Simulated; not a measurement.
# Density-of-states calculation, with input and output: Ti₃Fe (part 1 of 2)

- system: Ti₃Fe (16 atoms in the cell)
- method: DFT PBE, scalar-relativistic, plane waves, PAW, spin-polarised

The structure was built on a prototype by a generator; it need not be a known phase. It belongs to a series of runs on one base structure; here: elements placed on the fcc lattice at random, relaxed. Figures and captions count atoms from 1; the log counts them from 0 in places.

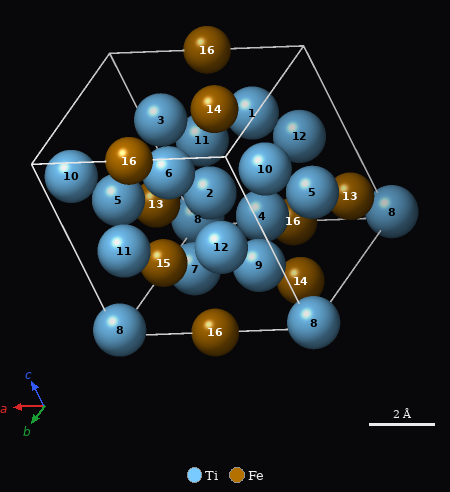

Figure 1. The input geometry (spheres-only view of the reduced cell, seen at an oblique angle; atoms are numbered from 1 in the order of the input).

**The input**
```yaml
crystal:
  lattice:
    - [-4.619025, 3.160513, -4.683311]
    - [4.545528, 2.893783, 4.490079]
    - [4.427448, -2.967281, -4.298502]
  atoms:
    - { symbol: Ti, position: [0.2658034508, 0.0429685269, 0.7574289622] }
    - { symbol: Ti, position: [0.5140556954, 0.997482029, 0.5085692821] }
    - { symbol: Ti, position: [0.7382573623, 0.5041214373, 0.7448900165] }
    - { symbol: Ti, position: [0.4629293875, 0.6624625881, 0.738677014] }
    - { symbol: Ti, position: [0.9865554374, 0.4586221762, 0.4961201304] }
    - { symbol: Ti, position: [0.4973358342, 0.2650627282, 0.2490770911] }
    - { symbol: Ti, position: [0.7893650291, 0.8391010336, 0.5148085213] }
    - { symbol: Ti, position: [0.9707531862, 0.0081351124, 0.9933966716] }
    - { symbol: Ti, position: [0.2815042212, 0.4933833925, 0.2600778365] }
    - { symbol: Ti, position: [0.002563568, 0.7671535373, 0.2553160234] }
    - { symbol: Ti, position: [0.755040489, 0.2365872652, 0.0044697974] }
    - { symbol: Ti, position: [0.2498580679, 0.7345150259, 0.9982597294] }
    - { symbol: Fe, position: [0.9927740038, 0.2626521856, 0.7734556856], spin: 0.38 }
    - { symbol: Fe, position: [0.259698545, 0.2390070385, 0.4800617903], spin: 0.38 }
    - { symbol: Fe, position: [0.7397457052, 0.0037520857, 0.2317267294], spin: 0.87 }
    - { symbol: Fe, position: [0.5126448688, 0.4978951909, 0.0216866716], spin: 0.87 }
basis:
  ecutwfc: 420
kpoints:
  mp_grid: { grid: [4, 5, 5] }
hamiltonian:
  xc: pbe
scf:
  occupations: { method: gaussian, width: 0.1 }
  lower_state_search: "off"
  n_extra_bands: 9
output:
  forces: true
  stress: true
  eigenvalues: true
  populations: true
  dos:
    method: { smearing: { sigma: 0.1, scheme: gaussian } }
    projected: true
    de: 0.02
magnetization:
  spin_polarized: true
```

Machine: 4 threads of Arm Neoverse V2, 24 GiB of memory available, shared host.

Launch command:
```bash
dft run input.yaml --threads 4 --pin off --max-ram 9216MiB --backend cpu --events-out ev --progress --plain --runs-dir out
```

**What the program printed**
```
Warning: the band count 113 (scf.n_extra_bands) hosts the net moment |M| = 2.5000 μB (N_el = 208) but caps the reachable moment at 2·n_bands − N_el = 18.0000 μB, below the 127 bands that the automatic rule leaves for it — a moment growing past the seed, or the majority channel's smearing tail, pins there with fewer empty majority states than that count leaves; raise or omit scf.n_extra_bands unless the cap is intended
scf.n_extra_bands = 9 over 104 filled bands (N_el = 208.0): the run solves 113 bands
Engine: dft, aarch64-unknown-linux-gnu
Pseudopotentials: kind: paw
Pseudopotential: Ti, paw, valence charge 12, recommended cutoff 420 eV (normal), Ti.paw
Pseudopotential: Fe, paw, valence charge 16, recommended cutoff 420 eV (normal), Fe.paw
Functional definition: PBE
  parameter kappa = 0.804
  parameter beta = 0.06672455060314922
  exchange = pbe_x(kappa = kappa, mu = beta*pi^2/3)
  correlation = pbe_c(beta = beta)
Crystal: 16 atoms, lattice volume = 243.669 Å³
Basis set: ecut = 420 eV, 4759 PW (Γ), exchange–correlation on 100×96×96 points (8 copies of the dense FFT grid, shifted against one another)
Bands: 113, of which v1, the nominal top of the filled ones, is band 104 counted from 1 (103 counted from 0)
Symmetry: 1 space group operations
Space group: P1 (ITA 1), of the structure as read, at distance tolerance 6.2e-5 Å
Magnetic group: BNS 1.1 (UNI 1), of the structure as read, at distance tolerance 6.2e-5 Å
k-points: 51 of 100 (time reversal used)
Non-local potential: Ti, projectors of the file, l = 0: 3, l = 1: 2, l = 2: 3, l = 3: 1
Non-local potential: Fe, projectors of the file, l = 0: 3, l = 1: 2, l = 2: 3, l = 3: 1
PAW form: soft (Blöchl's): semilocal exchange-correlation on the pseudo side does not see the compensation charge
PAW one-centre angular grid: Ti, 590 points (default); XC on 64 Gauss nodes
PAW one-centre angular grid: Fe, 590 points (default); XC on 64 Gauss nodes
Initial density: superposition of atomic densities (chi_scale 0.1, normalization cell)
Starting moments: Σ|m| = 2.5 μB on 4 of 16 sites
Initial wavefunctions: pseudopotential atomic-orbital guess
Functional: x = pbe(κ = 0.804, μ = 0.2195149727645171), c = pbe(β = 0.06672455060314922)
SCF iter   1: F=—  HF=-47926.589434 eV  |F-HF|=—  |Δ(HF+E_count)|=         —  Δρ=8.54e-2 (↑6.22e-2 ↓8.54e-2)  dr2=9.59e1  dr2_m=5.80e-1  M=0.920 μB ∫|m|=1.458 μB  β_m=0.30  ethr=3.10e-3  ⟨swp⟩=7.0  Hψ=44566  notcnv=0
preconditioner: auto → Kerker (q_TF=auto, 2.657 Å⁻¹)  [metal: Δε(μ)=0.001 eV  Ē_g=2.742 eV  σ=0.100 eV  W_gap=0.01  n_scr=74 (ndim 8)  ℏωp=21.3 eV  f_vac=0.000  D(μ)=19.74/eV (n_scr^D=238)]
spin=Collinear: Kerker preconditioning applied to the charge; magnetization (m = ρ↑ − ρ↓) channel mixes plain (no charge-response kernel on spin).
SCF iter   2: F=—  HF=-47929.377927 eV  |F-HF|=—  |Δ(HF+E_count)|=    2.79e0  Δρ=1.51e-1 (↑1.51e-1 ↓1.32e-1)  dr2=2.08e2  dr2_m=2.56e-1  M=1.083 μB ∫|m|=1.773 μB  β_m=0.30  ethr=3.10e-3  ⟨swp⟩=4.1  Hψ=31720  notcnv=0  defer=64
SCF iter   3: F=—  HF=-47920.905625 eV  |F-HF|=—  |Δ(HF+E_count)|=    8.47e0  Δρ=3.57e-2 (↑2.68e-2 ↓3.57e-2)  dr2=1.87e1  dr2_m=1.18e-1  M=0.861 μB ∫|m|=1.689 μB  β_m=0.30  ethr=3.10e-3  ⟨swp⟩=3.3  Hψ=31601  notcnv=0  defer=50
SCF iter   4: F=—  HF=-47919.702318 eV  |F-HF|=—  |Δ(HF+E_count)|=    1.20e0  Δρ=3.58e-2 (↑3.58e-2 ↓3.45e-2)  dr2=1.42e1  dr2_m=2.21e-2  M=1.018 μB ∫|m|=1.945 μB  β_m=1.00  ethr=3.10e-3  ⟨swp⟩=3.9  Hψ=23446  notcnv=0  defer=52
SCF iter   5: F=—  HF=-47919.361240 eV  |F-HF|=—  |Δ(HF+E_count)|=   3.41e-1  Δρ=1.92e-2 (↑1.80e-2 ↓1.92e-2)  dr2=3.61e0  dr2_m=4.16e-3  M=0.829 μB ∫|m|=2.044 μB  β_m=0.30  ethr=3.10e-3  ⟨swp⟩=3.0  Hψ=16633  notcnv=0  defer=44
SCF iter   6: F=—  HF=-47919.220379 eV  |F-HF|=—  |Δ(HF+E_count)|=   1.41e-1  Δρ=5.27e-3 (↑4.76e-3 ↓5.27e-3)  dr2=3.10e-1  dr2_m=2.19e-3  M=0.828 μB ∫|m|=2.030 μB  β_m=0.30  ethr=1.73e-3  ⟨swp⟩=2.7  Hψ=15492  notcnv=0  defer=40
Mixer restart at iter 6: flushing history
spin-set hold released at iteration 6 (site moments contracting): the magnetisation degrees of freedom join the quasi-Newton model from the next iteration; the mixer history was flushed
SCF iter   7: F=—  HF=-47919.243995 eV  |F-HF|=—  |Δ(HF+E_count)|=   2.36e-2  Δρ=1.02e-2 (↑1.00e-2 ↓1.02e-2)  dr2=1.01e0  dr2_m=1.24e-3  M=0.806 μB ∫|m|=2.066 μB  β_m=0.30  ethr=1.49e-4  ⟨swp⟩=2.7  Hψ=16407  notcnv=0  defer=39
SCF iter   8: F=—  HF=-47919.213874 eV  |F-HF|=—  |Δ(HF+E_count)|=   3.01e-2  Δρ=4.29e-3 (↑3.69e-3 ↓4.29e-3)  dr2=2.24e-1  dr2_m=1.51e-3  M=0.799 μB ∫|m|=2.039 μB  β_m=0.14  ethr=1.49e-4  ⟨swp⟩=2.4  Hψ=16202  notcnv=0  defer=39
SCF iter   9: F=—  HF=-47919.208117 eV  |F-HF|=—  |Δ(HF+E_count)|=   5.76e-3  Δρ=2.47e-3 (↑2.27e-3 ↓2.47e-3)  dr2=6.55e-2  dr2_m=8.75e-4  M=0.786 μB ∫|m|=2.055 μB  β_m=0.21  ethr=1.07e-4  ⟨swp⟩=1.1  Hψ=12635  notcnv=0  defer=38
SCF iter  10: F=—  HF=-47919.206489 eV  |F-HF|=—  |Δ(HF+E_count)|=   1.63e-3  Δρ=1.53e-3 (↑1.11e-3 ↓1.53e-3)  dr2=2.34e-2  dr2_m=5.31e-4  M=0.745 μB ∫|m|=2.065 μB  β_m=0.21  ethr=3.15e-5  ⟨swp⟩=2.0  Hψ=15041  notcnv=0  defer=38
SCF iter  11: F=—  HF=-47919.205496 eV  |F-HF|=—  |Δ(HF+E_count)|=   9.93e-4  Δρ=5.65e-4 (↑4.30e-4 ↓5.65e-4)  dr2=2.04e-3  dr2_m=2.30e-4  M=0.731 μB ∫|m|=2.079 μB  β_m=0.31  ethr=1.13e-5  ⟨swp⟩=1.5  Hψ=11850  notcnv=0  defer=37
SCF iter  12: F=—  HF=-47919.205440 eV  |F-HF|=—  |Δ(HF+E_count)|=   5.65e-5  Δρ=2.38e-4 (↑2.08e-4 ↓2.38e-4)  dr2=2.14e-4  dr2_m=6.40e-5  M=0.720 μB ∫|m|=2.093 μB  β_m=0.56  ethr=9.83e-7  ⟨swp⟩=2.0  Hψ=15546  notcnv=0  defer=37
SCF iter  13: F=—  HF=-47919.205529 eV  |F-HF|=—  |Δ(HF+E_count)|=   8.95e-5  Δρ=2.78e-4 (↑2.69e-4 ↓2.78e-4)  dr2=8.14e-4  dr2_m=2.43e-5  M=0.715 μB ∫|m|=2.107 μB  β_m=0.49  ethr=1.03e-7  ⟨swp⟩=2.0  Hψ=15789  notcnv=0  defer=37  recentre
SCF iter  14: F=—  HF=-47919.205590 eV  |F-HF|=—  |Δ(HF+E_count)|=   6.13e-5  Δρ=4.35e-4 (↑3.99e-4 ↓4.35e-4)  dr2=1.87e-3  dr2_m=1.96e-5  M=0.713 μB ∫|m|=2.115 μB  β_m=0.34  ethr=1.03e-7  ⟨swp⟩=2.0  Hψ=20408  notcnv=0  defer=37
SCF iter  15: F=—  HF=-47919.205533 eV  |F-HF|=—  |Δ(HF+E_count)|=   5.77e-5  Δρ=1.66e-4 (↑7.23e-5 ↓1.66e-4)  dr2=8.57e-5  dr2_m=1.88e-5  M=0.711 μB ∫|m|=2.119 μB  β_m=0.43  ethr=1.03e-7  ⟨swp⟩=2.0  Hψ=18109  notcnv=0  defer=37
SCF iter  16: F=—  HF=-47919.205522 eV  |F-HF|=—  |Δ(HF+E_count)|=   1.09e-5  Δρ=1.28e-4 (↑8.38e-5 ↓1.28e-4)  dr2=4.74e-5  dr2_m=1.65e-5  M=0.710 μB ∫|m|=2.126 μB  β_m=0.71  ethr=4.12e-8  ⟨swp⟩=2.0  Hψ=14277  notcnv=0  defer=39
SCF iter  17: F=—  HF=-47919.205556 eV  |F-HF|=—  |Δ(HF+E_count)|=   3.41e-5  Δρ=2.98e-4 (↑2.98e-4 ↓2.29e-4)  dr2=7.69e-4  dr2_m=1.24e-5  M=0.711 μB ∫|m|=2.133 μB  β_m=0.29  ethr=2.28e-8  ⟨swp⟩=2.0  Hψ=20746  notcnv=0  defer=39  recentre
SCF iter  18: F=—  HF=-47919.205536 eV  |F-HF|=—  |Δ(HF+E_count)|=   1.96e-5  Δρ=1.57e-4 (↑4.64e-5 ↓1.57e-4)  dr2=8.68e-5  dr2_m=1.42e-5  M=0.710 μB ∫|m|=2.140 μB  β_m=0.10  ethr=2.28e-8  ⟨swp⟩=2.0  Hψ=20496  notcnv=0  defer=39
SCF iter  19: F=—  HF=-47919.205540 eV  |F-HF|=—  |Δ(HF+E_count)|=   3.38e-6  Δρ=8.18e-5 (↑8.18e-5 ↓6.96e-5)  dr2=1.38e-5  dr2_m=1.00e-5  M=0.710 μB ∫|m|=2.148 μB  β_m=0.31  ethr=2.28e-8  ⟨swp⟩=2.0  Hψ=14682  notcnv=0  defer=39
SCF iter  20: F=—  HF=-47919.205550 eV  |F-HF|=—  |Δ(HF+E_count)|=   1.04e-5  Δρ=1.33e-4 (↑1.33e-4 ↓4.65e-5)  dr2=5.74e-5  dr2_m=9.94e-6  M=0.709 μB ∫|m|=2.168 μB  β_m=0.52  ethr=6.63e-9  ⟨swp⟩=2.1  Hψ=18349  notcnv=0  defer=39  recentre
SCF iter  21: F=—  HF=-47919.205555 eV  |F-HF|=—  |Δ(HF+E_count)|=   4.59e-6  Δρ=1.40e-4 (↑1.40e-4 ↓6.10e-5)  dr2=8.66e-5  dr2_m=9.68e-6  M=0.711 μB ∫|m|=2.170 μB  β_m=0.07  ethr=6.63e-9  ⟨swp⟩=2.0  Hψ=15231  notcnv=0  defer=39
SCF iter  22: F=—  HF=-47919.205553 eV  |F-HF|=—  |Δ(HF+E_count)|=   1.76e-6  Δρ=6.95e-5 (↑6.00e-5 ↓6.95e-5)  dr2=2.52e-6  dr2_m=8.98e-6  M=0.714 μB ∫|m|=2.172 μB  β_m=0.55  ethr=6.63e-9  ⟨swp⟩=2.0  Hψ=15638  notcnv=0  defer=39
SCF iter  23: F=—  HF=-47919.205568 eV  |F-HF|=—  |Δ(HF+E_count)|=   1.48e-5  Δρ=7.88e-5 (↑3.41e-5 ↓7.88e-5)  dr2=8.01e-6  dr2_m=6.74e-6  M=0.718 μB ∫|m|=2.208 μB  β_m=0.35  ethr=1.21e-9  ⟨swp⟩=3.0  Hψ=25799  notcnv=0  defer=39
SCF iter  24: F=—  HF=-47919.205577 eV  |F-HF|=—  |Δ(HF+E_count)|=   9.71e-6  Δρ=8.09e-5 (↑3.28e-5 ↓8.09e-5)  dr2=1.63e-5  dr2_m=5.46e-6  M=0.724 μB ∫|m|=2.242 μB  β_m=0.57  ethr=1.21e-9  ⟨swp⟩=3.1  Hψ=25737  notcnv=0  defer=39
SCF iter  25: F=—  HF=-47919.205581 eV  |F-HF|=—  |Δ(HF+E_count)|=   4.01e-6  Δρ=8.15e-5 (↑8.15e-5 ↓5.51e-5)  dr2=2.84e-5  dr2_m=5.75e-6  M=0.731 μB ∫|m|=2.288 μB  β_m=0.89  ethr=1.21e-9  ⟨swp⟩=3.0  Hψ=26515  notcnv=0  defer=39
SCF iter  26: F=—  HF=-47919.205599 eV  |F-HF|=—  |Δ(HF+E_count)|=   1.72e-5  Δρ=1.34e-4 (↑1.01e-4 ↓1.34e-4)  dr2=2.01e-4  dr2_m=2.12e-6  M=0.740 μB ∫|m|=2.307 μB  β_m=0.61  ethr=1.21e-9  ⟨swp⟩=3.0  Hψ=25681  notcnv=0  defer=39  recentre
SCF iter  27: F=—  HF=-47919.205592 eV  |F-HF|=—  |Δ(HF+E_count)|=   6.11e-6  Δρ=9.52e-5 (↑8.76e-5 ↓9.52e-5)  dr2=9.20e-5  dr2_m=1.58e-6  M=0.742 μB ∫|m|=2.309 μB  β_m=0.44  ethr=1.21e-9  ⟨swp⟩=3.0  Hψ=25095  notcnv=0  defer=39
SCF iter  28: F=—  HF=-47919.205593 eV  |F-HF|=—  |Δ(HF+E_count)|=   6.62e-7  Δρ=8.98e-5 (↑8.38e-5 ↓8.98e-5)  dr2=8.32e-5  dr2_m=6.06e-7  M=0.743 μB ∫|m|=2.305 μB  β_m=0.31  ethr=1.21e-9  ⟨swp⟩=3.1  Hψ=23908  notcnv=0  defer=39
SCF iter  29: F=—  HF=-47919.205591 eV  |F-HF|=—  |Δ(HF+E_count)|=   1.86e-6  Δρ=2.47e-5 (↑2.47e-5 ↓2.34e-5)  dr2=4.54e-6  dr2_m=4.48e-7  M=0.746 μB ∫|m|=2.311 μB  β_m=0.38  ethr=1.21e-9  ⟨swp⟩=2.0  Hψ=22296  notcnv=0  defer=39
SCF iter  30: F=—  HF=-47919.205592 eV  |F-HF|=—  |Δ(HF+E_count)|=   6.97e-7  Δρ=3.51e-5 (↑3.04e-5 ↓3.51e-5)  dr2=1.12e-5  dr2_m=2.76e-7  M=0.746 μB ∫|m|=2.311 μB  β_m=0.29  ethr=1.21e-9  ⟨swp⟩=2.0  Hψ=17845  notcnv=0  defer=39
SCF iter  31: F=—  HF=-47919.205592 eV  |F-HF|=—  |Δ(HF+E_count)|=   3.74e-7  Δρ=1.16e-5 (↑1.13e-5 ↓1.16e-5)  dr2=1.90e-7  dr2_m=2.46e-7  M=0.747 μB ∫|m|=2.309 μB  β_m=0.64  ethr=1.21e-9  ⟨swp⟩=2.0  Hψ=15198  notcnv=0  defer=39
SCF iter  32: F=—  HF=-47919.205592 eV  |F-HF|=—  |Δ(HF+E_count)|=   4.04e-7  Δρ=1.69e-5 (↑1.25e-5 ↓1.69e-5)  dr2=2.00e-6  dr2_m=1.24e-7  M=0.747 μB ∫|m|=2.308 μB  β_m=0.64  ethr=4.81e-11  ⟨swp⟩=7.3  Hψ=43522  notcnv=0
SCF iter  33: F=—  HF=-47919.205592 eV  |F-HF|=—  |Δ(HF+E_count)|=   5.12e-7  Δρ=3.67e-5 (↑3.67e-5 ↓3.28e-5)  dr2=1.36e-5  dr2_m=8.52e-8  M=0.747 μB ∫|m|=2.308 μB  β_m=0.42  ethr=9.11e-11  ⟨swp⟩=2.9  Hψ=22746  notcnv=0  recentre
SCF iter  34: F=—  HF=-47919.205592 eV  |F-HF|=—  |Δ(HF+E_count)|=   2.48e-7  Δρ=1.30e-5 (↑1.22e-5 ↓1.30e-5)  dr2=1.98e-6  dr2_m=3.44e-8  M=0.747 μB ∫|m|=2.311 μB  β_m=0.32  ethr=9.11e-11  ⟨swp⟩=2.5  Hψ=22842  notcnv=0
SCF iter  35: F=—  HF=-47919.205592 eV  |F-HF|=—  |Δ(HF+E_count)|=   8.11e-9  Δρ=5.85e-6 (↑4.27e-6 ↓5.85e-6)  dr2=2.75e-7  dr2_m=1.29e-8  M=0.747 μB ∫|m|=2.312 μB  β_m=0.30  ethr=9.11e-11  ⟨swp⟩=2.0  Hψ=18180  notcnv=0
SCF iter  36: F=—  HF=-47919.205592 eV  |F-HF|=—  |Δ(HF+E_count)|=   2.01e-8  Δρ=8.44e-6 (↑7.25e-6 ↓8.44e-6)  dr2=5.82e-7  dr2_m=2.32e-8  M=0.747 μB ∫|m|=2.315 μB  β_m=0.26  ethr=9.11e-11  ⟨swp⟩=2.2  Hψ=20323  notcnv=0
SCF iter  37: F=—  HF=-47919.205592 eV  |F-HF|=—  |Δ(HF+E_count)|=   1.94e-8  Δρ=5.26e-6 (↑4.17e-6 ↓5.26e-6)  dr2=2.01e-7  dr2_m=8.90e-9  M=0.748 μB ∫|m|=2.317 μB  β_m=0.26  ethr=9.11e-11  ⟨swp⟩=2.0  Hψ=15779  notcnv=0
SCF iter  38: F=—  HF=-47919.205592 eV  |F-HF|=—  |Δ(HF+E_count)|=   2.25e-8  Δρ=7.99e-6 (↑6.31e-6 ↓7.99e-6)  dr2=5.58e-7  dr2_m=4.05e-9  M=0.748 μB ∫|m|=2.317 μB  β_m=0.18  ethr=9.11e-11  ⟨swp⟩=2.0  Hψ=15353  notcnv=0  recentre
SCF iter  39: F=-47919.205592 eV  HF=-47919.205592 eV  |F-HF|=5.48e-9  |Δ(HF+E_count)|=   1.94e-8  Δρ=1.89e-6 (↑1.02e-6 ↓1.89e-6)  dr2=1.04e-8  dr2_m=2.37e-9  M=0.748 μB ∫|m|=2.317 μB  ethr=4.81e-11  ⟨swp⟩=2.4  Hψ=35175  notcnv=0
SCF 1 converged in 39 iterations: F = -47919.205592 eV  dr2 = 1.04e-8
  greatest PAW one-centre occupation: 1.000 electrons in one spin orbital (limit 2), on the Fe atom at site 13 (counted from 0), in its partial waves of l = 0
```

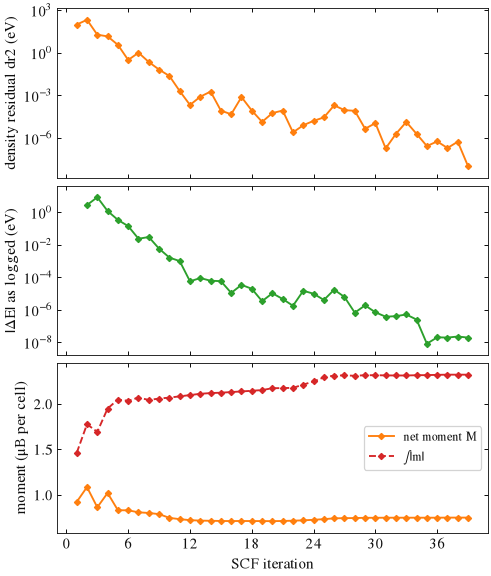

Figure 2. Convergence of the self-consistent field: density residual dr2, size of the energy change and magnetic moment against the SCF iteration. The residual falls unevenly and jumps up by a factor of two or more 14 times on the way down. The net moment goes from 0.9 to 0.7 μB per cell.

```
SCF converged after 39 iterations
Magnetization: 0.7483 μB (104.3742 up, 103.6258 down)
Absolute magnetization: 2.3183 μB (∫|ρ↑−ρ↓|, with the PAW one-centre terms)
Spin contamination: 0.2600 ħ² per cell (⟨S²⟩ above its minimum at these occupations)
Per-site moments (μB) at R_I (Å): [(-0.045514985733572884, 1.0258817122394934), (0.019479618236950796, 1.0957978262895984), (0.019299624370280866, 1.0954354202735197), (-0.044153614276265934, 0.9915963544864641), (-0.04545730447063313, 1.0259356777844453), (-0.051649292790797705, 0.9898916274246335), (-0.04415626810777759, 0.9916618947449343), (-0.06848266634906452, 1.0167208744095688), (-0.0685232633633282, 1.0166751122537323), (-0.02935028631059672, 1.0185855499542513), (-0.05165582673607928, 0.9896194575480243), (-0.0294191618629327, 1.0186825414446794), (0.19422946992854215, 0.9916618947449343), (0.19387313516134136, 0.9915963544864641), (0.5128881967517348, 0.9896194575480243), (0.513712974911693, 0.9898916274246335)]
Free energy (F): -47919.205592 eV
Harris-Foulkes:  -47919.205592 eV  (|F-HF|=5.48e-9)
Internal energy: -47919.101912 eV  (E = F + TS)
E sigma→0 (E₀):  -47919.153752 eV
Entropy (-TS):   -0.103680 eV (-6.480 meV/atom)
Fermi energy:    14.770346 eV
```

Time and hardware: the PBE single point behind this (16 atoms in its input) took 6.7 min of wall time on 4 threads of Arm Neoverse V2. The machine was shared, so the time is rough. The program was a development build.
